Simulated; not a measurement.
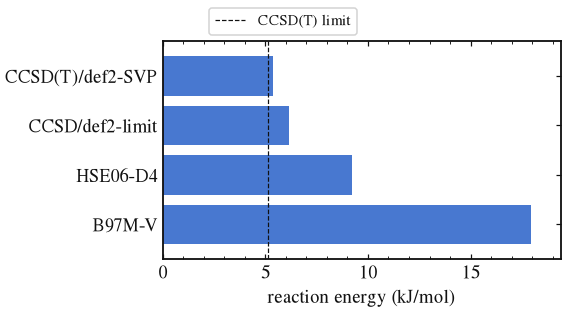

Electronic reaction energy of SnH₄O ([OH][SnH3]) + SiNH₅ (N[SiH3]) → SnSiNH₇ ([SiH3][NH][SnH3]) + H₂O (O) (SMILES in brackets) at several levels (functionals in def2-TZVPP unless a basis is named), isolated molecules at PBE0-D4 triple-zeta geometries, minima by their frequencies, no zero-point or thermal terms. The line is frozen-core CCSD(T) at the basis limit (MP2 extrapolated from triple and quadruple zeta, plus CCSD(T) less MP2 in a smaller set). The distance of CCSD(T)/def2-SVP to the limit includes basis error. Core potentials past Kr.

What range do the values span, the line included?

Answer. From 5.1 kJ/mol (CCSD(T) limit) to 18.0 kJ/mol (B97M-V).

Give the values.

Answer.
```csv
level,kJ/mol,less CCSD(T) limit
CCSD(T)/def2-SVP,5.4,0.3
CCSD/def2-limit,6.2,1.0
HSE06-D4,9.2,4.1
B97M-V,18.0,12.8
CCSD(T) limit,5.1,0.0
```

Known limits of this run: outer-core shells are correlated without core-valence functions, which makes the correlated values less sure; spin-orbit coupling is left out, and with Sn it can shift these values.
